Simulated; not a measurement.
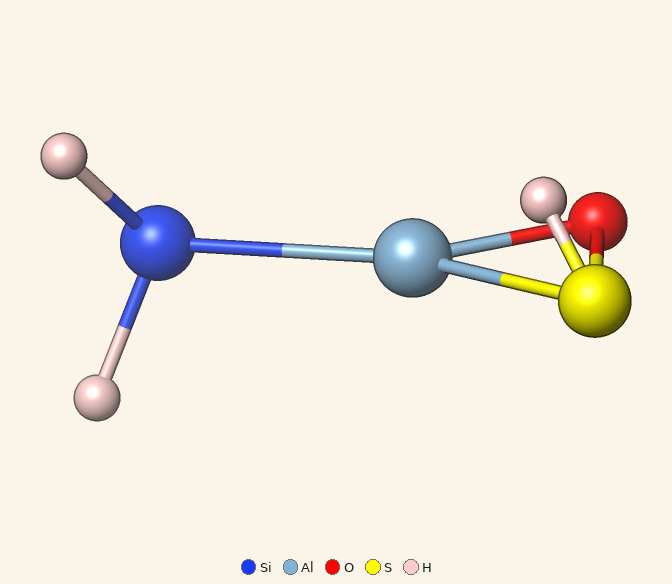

The structure as it stands in the input.

Input file:

```yaml
crystal:
  periodic: [false, false, false]
  atoms:
    - {symbol: Si, position_ang: [-0.670761, 1.001957, -0.530156]}
    - {symbol: Al, position_ang: [0.617439, -0.793989, 0.479904]}
    - {symbol: O, position_ang: [0.739155, -2.500548, 0.632332]}
    - {symbol: S, position_ang: [2.089085, -1.806944, 1.602157]}
    - {symbol: H, position_ang: [1.797850, -1.750031, 0.534781]}
    - {symbol: H, position_ang: [-1.296798, 1.806076, 0.550526]}
    - {symbol: H, position_ang: [0.244041, 1.861167, -1.324366]}
basis:
  gaussian: {orbitals: def2-SVP}
hamiltonian: {xc: pbe, dispersion: d4}
relax: {f_tol: 0.03, max_steps: 250}
```

It was started with:

```sh
dft run in.yaml --threads 2 --pin off --events-out ev --progress --plain --max-ram 4352MiB
```

What the program printed (its end):

```
mean field -27380.58319788 eV, -1006.2178732962 hartree, gradient 1.2e-5 eV, S^2 0.000000; 1 other end points of the search recorded, 0 dependent functions left out
the calculation of the forces begins
reference -27380.58323470 eV, -1006.2178746495 hartree; 27, 27 occupied and 56, 56 virtual orbitals, 911 factors
Total energy: -27380.75862185 eV, -1006.2243200082 hartree
Atom 0 at    -1.143241     1.424657    -0.170450 Å, force     0.001408     0.004493    -0.000402 eV/Å
Atom 1 at    -0.209981    -0.653489     0.216638 Å, force     0.003185    -0.002190    -0.000915 eV/Å
Atom 2 at     0.963735    -1.973626    -0.032074 Å, force     0.001143     0.003911     0.005041 eV/Å
Atom 3 at     1.503905    -1.921703     1.600123 Å, force    -0.000258    -0.000939    -0.002597 eV/Å
Atom 4 at     2.561397    -1.049998     1.468233 Å, force    -0.001547    -0.001078    -0.001652 eV/Å
Atom 5 at     0.394064     1.315237     0.311016 Å, force    -0.002084    -0.001514     0.002829 eV/Å
Atom 6 at    -0.549869     0.676610    -1.448308 Å, force    -0.001847    -0.002683    -0.002305 eV/Å
Dipole moment:     0.324066    -0.144521     0.274164 e Å
```

Time and hardware: the run behind this (7 atoms in its input) took 31 s of wall time on 2 threads of Intel Xeon 6975P-C. The host was shared, and the program was a development build.
